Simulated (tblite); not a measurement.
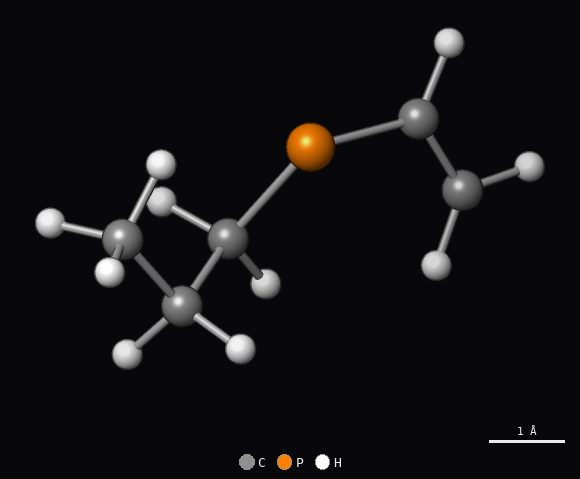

Starting structure of C$_{5}$H$_{10}$P (charge −1). Style: ball-and-stick. Shown at a tilt.

Computed with tblite 0.8.0, GFN2-xTB geometry optimisation, gas phase.

```xyz
16

C     2.9921   -0.0276    0.4783
C     2.3256    1.0078   -0.0645
P     0.5751    1.0256   -0.0394
C    -0.2203   -0.5885   -0.1644
C    -1.4825   -0.6329    0.7184
C    -2.4185    0.4212    0.2051
H     4.0794    0.0395    0.4270
H     2.5291   -0.8698    0.9393
H     2.8547    1.8524   -0.5120
H    -0.6110   -0.7623   -1.1981
H     0.4612   -1.4090    0.0871
H    -1.9491   -1.6204    0.4943
H    -1.2315   -0.4933    1.7879
H    -3.1714    0.7466    0.9544
H    -1.8185    1.2953   -0.1673
H    -2.9220    0.0241   -0.6900
```

> Predict the outcome.

The atom that moves furthest after the best rigid fit is H7 (1.22 Å). By element the largest moves are H 1.22 Å, P 1.18 Å, C 0.66 Å. Near-neighbour distances that change, for instance: P3–C4 1.804 → 1.878 Å, C6–H15 1.124 → 1.088 Å, C4–H10 1.119 → 1.097 Å, C5–C6 1.500 → 1.521 Å. Bond angles that change, for instance: C2–P3–C4 115.5° → 101.0°, C1–C2–P3 119.8° → 133.1°, P3–C2–H9 118.8° → 109.6°. Among other motions, groups turn about P3–C4 by about 65°, C2–P3 by about 35°. Over 133 geometry steps the energy falls by 83.0 kJ/mol. Cost: 0.78 s on 1 thread of Arm Neoverse V1, with other jobs on the host.

History of the run:

```csv
step,"E − E(0), kJ/mol"
0,0.00
1,-23.88
2,-37.31
3,-43.61
4,-47.27
5,-50.21
6,-52.59
7,-54.79
8,-56.96
9,-58.74
10,-59.93
16,-67.09
23,-70.80
29,-72.22
36,-73.51
42,-74.16
49,-74.30
55,-74.46
62,-74.63
68,-74.79
75,-74.97
81,-75.15
88,-75.35
94,-76.63
101,-80.14
107,-82.13
114,-82.40
120,-82.57
127,-82.95
133,-83.02
```

The structure at the end:

```xyz
16

C     2.4420    0.0016    0.8402
C     2.0499    0.8624   -0.1155
P     0.6759    0.8946   -1.2123
C    -0.2325   -0.6659   -0.6966
C    -1.0447   -0.5331    0.5895
C    -2.1955    0.4463    0.4181
H     3.3563    0.1696    1.3972
H     1.8954   -0.8918    1.0935
H     2.6817    1.7328   -0.2962
H    -0.9014   -0.9224   -1.5269
H     0.4986   -1.4752   -0.6013
H    -1.4320   -1.5183    0.8888
H    -0.3854   -0.1727    1.3816
H    -2.7038    0.6379    1.3645
H    -1.7902    1.3790    0.0309
H    -2.9220    0.0639   -0.2993
```

The end point in the same view:

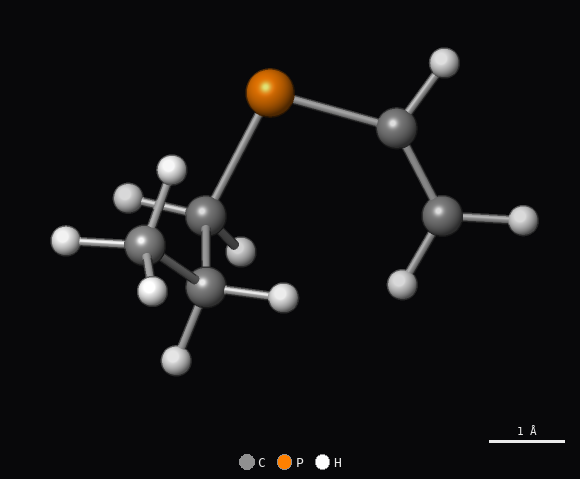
